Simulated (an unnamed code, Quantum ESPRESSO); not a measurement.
# Bi2Se3 quintuple layer, 1 layer: the energy at a withheld member of a series

**Set-up.** Quantum ESPRESSO 7.5, PBE, GBRV ultrasoft. Cell and atoms are first relaxed; each strained cell is then held and the atoms relax in it. A periodic run with 15 Å of vacuum in the starting cell gives the vacuum levels, and bands follow along a path. The series steps biaxial strain. Energies count from the lowest.

```tsv
biaxial strain	energy (eV)
-4 %	0.1324
-3 %	0.0731
-2 %	0.0319
-1 %	0.0078
0 %	0.0000
2 %	0.0298
3 %	0.0659
4 %	0.1151
```

**Question.** What is the energy at 1 %?

**Worked estimate.** The rows at 0 % and 2 % give a slope of (0.0298 − (0.0000))/(2 − (0)) = 0.0149, so a straight line gives 0.0149 eV. A parabola through these and the row at -1 % gives 0.0073 eV.

What the calculation gave: 0.0076 eV. The line misses by +0.0073 and the parabola by −0.0003 eV. The parabola does better.

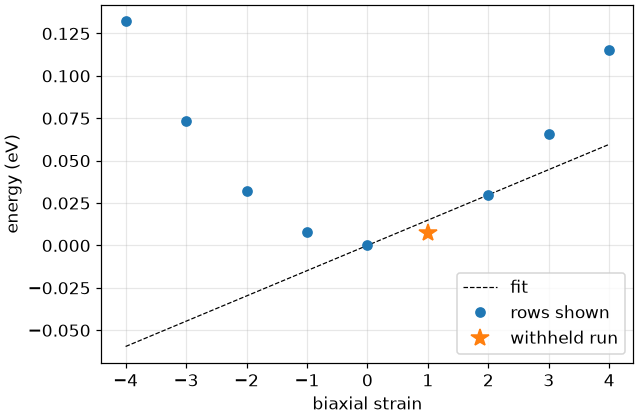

The rows shown, the fit and the withheld run.

**Limits.** Semilocal gaps are too small; the 1×1 cell can't ripple over many cells under compression as a free sheet would. No spin-orbit coupling.

Measured cost of this study's runs, whether or not they are used above (PBE, Bi2Se3, 5 atoms), all on 4 MPI ranks of Arm Neoverse V2, shared host:

| program | run | k-mesh | cutoff | runs | wall time |
| --- | --- | --- | --- | --- | --- |
| Quantum ESPRESSO's pw.x | relaxation of atoms | 12×12×1 | 50 Ry | 9 | 56 s to 8.5 min each |
| Quantum ESPRESSO's pw.x | SCF | 12×12×1 | 40 Ry | 9 | 29 to 45 s each |
| Quantum ESPRESSO's pp.x | post-processing | – | – | 9 | 0.97 to 1 s each |
| Quantum ESPRESSO's pw.x | bands at fixed density | – | 40 Ry | 9 | 53 to 71 s each |

Each time is that of one step. Some steps read the files of earlier runs, which need not all be listed here.

[Logs are printed without paths, hosts, clocks, repeated set-up lines and the standing remarks that a program may print on its own settings, such as how far it seeks lower states.]
